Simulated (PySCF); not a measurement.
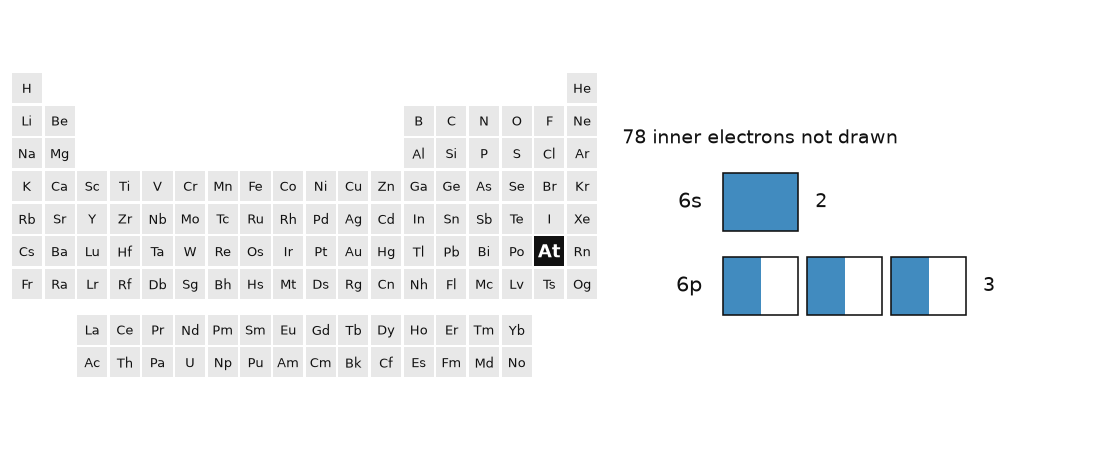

Left, the place of astatine in the periodic table; right, the outer shells of the nominal configuration: a box for each of the 2l + 1 orbitals, shaded by the share of the shell that is filled, with the electron count at the right.

# At²⁺: atomic calculation

- system: At²⁺, configuration 1s2 2s2 2p6 3s2 3p6 3d10 4s2 4p6 4d10 4f14 5s2 5p6 5d10 6s2 6p3, multiplicity 4.
- method: unrestricted M06-2X, jorge-DZP-DKH, spin-free X2C-1e, Gaussian nucleus (PySCF)

Input file:
```python
from pyscf import gto, scf, dft, mp, cc
import basis_set_exchange as bse
mol = gto.M(atom="At 0 0 0", charge=2, spin=3, symmetry="D2h",
            basis=gto.basis.parse(bse.get_basis("jorge-DZP-DKH", elements=["At"], fmt="nwchem", header=False)),
            nucmod="G")
mf = dft.UKS(mol, xc="M062X").sfx2c1e()
mf.irrep_nelec = {'Ag': (12, 12), 'B1g': (3, 3), 'B2g': (3, 3), 'B3g': (3, 3), 'Au': (1, 1), 'B1u': (7, 6), 'B2u': (7, 6), 'B3u': (7, 6)}
mf.kernel()
```

The script is an equivalent of what the driver set up; the driver started from orbitals of its own, so the log can be shorter than this script's would be, and it computed the properties (radii, ⟨L²⟩, response) afterwards. It also set what the script leaves out: ang = 14. It held the occupations shell by shell, which the script's counts by irreducible representation don't always enforce.

Hardware: 1 thread of Intel Xeon, 108 GiB of memory available, shared host.

The run was one of a batch that the task file lists, launched with:
```bash
OMP_NUM_THREADS=1 python <driver script> TASK.json OUT
```

The program's output (extracts):
```
damping factor = 0
level_shift factor = 0
DIIS = <class 'pyscf.scf.diis.CDIIS'>
diis_start_cycle = 1
diis_space = 10
diis_damp = 0
SCF conv_tol = 1e-09
SCF conv_tol_grad = None
number electrons alpha = 43  beta = 40
XC functionals = M062X
    Y. Zhao and D. G. Truhlar.,  Theor. Chem. Acc. 120, 215 (2008)
    Y. Zhao and D. G. Truhlar.,  Theor. Chem. Acc. 120, 215 (2008)
cycle= 1 E= -22858.9792559955  delta_E= -0.0616  |g|= 0.0533  |ddm|= 0.418
cycle= 2 E= -22858.97962556  delta_E= -0.00037  |g|= 0.0155  |ddm|= 0.0948
cycle= 3 E= -22858.9796562045  delta_E= -3.06e-05  |g|= 0.00221  |ddm|= 0.0238
cycle= 4 E= -22858.9796574042  delta_E= -1.2e-06  |g|= 0.000223  |ddm|= 0.00592
cycle= 5 E= -22858.9796574272  delta_E= -2.3e-08  |g|= 4.77e-06  |ddm|= 0.00113
cycle= 6 E= -22858.9796574272  delta_E= 2.55e-11  |g|= 3.66e-07  |ddm|= 2.52e-05
converged SCF energy = -22858.9796574272  <S^2> = 3.7529869  2S+1 = 4.0014932
```

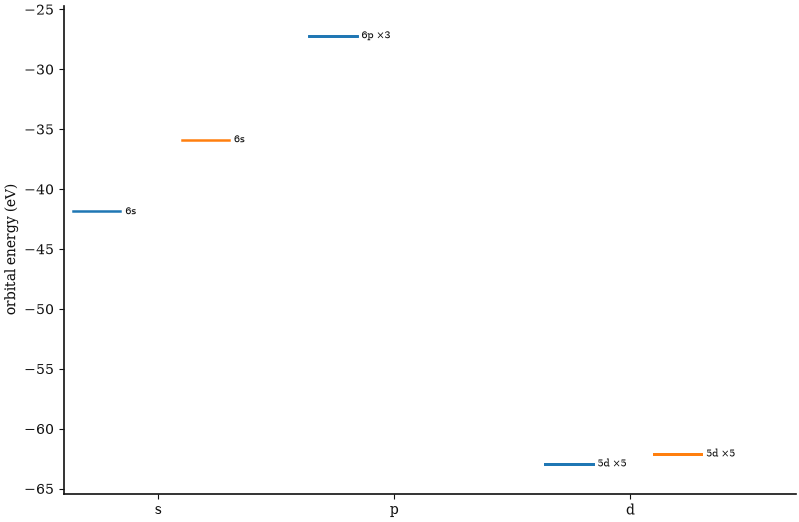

Orbital energies of the mean field, from the top down to −62.9 eV, by angular momentum, α spin at the left of each column and β at the right; ×n counts the orbitals under one label. The highest filled orbital is 6p α at −27.2 eV, the lowest empty one p β at −19.9 eV.

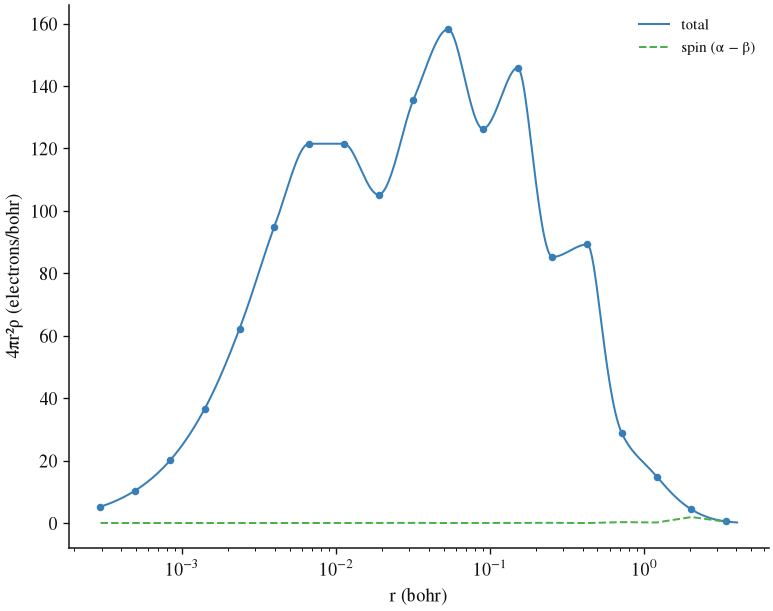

Spherically averaged radial density 4πr²ρ of the mean field and its spin part; markers are the stored points, which are sparse, and the line is a monotone interpolation between them. The largest stored value is 158 electrons/bohr at r = 0.054 bohr. Root-mean-square radii of the shells: 4f 0.447, 5s 0.889, 5p 0.941, 5d 1.20, 6s 2.07, 6p 2.43 bohr.

Outcome:

- outcome: converged
- total energy: −22858.9797 hartree
- ⟨S²⟩: 3.753
- ⟨L²⟩: 0.20
- SCF iterations: 6

What is odd here:

This input holds a deliberate oddity: angular grid far too coarse. The program ran to the end. Its numbers are those of this setting; this run alone doesn't show how far the oddity moves them. Radii and densities are those of the two-component orbitals, without the picture-change correction, so the innermost s shells come out slightly too small (about 1 % for 1s near Z = 40, more for heavier atoms).

Time and hardware: the PySCF run behind this took 0.21 s on one thread of Intel Xeon Platinum 8559C. The machine was shared with other jobs. Work shared with other runs, such as the integrals, isn't counted.
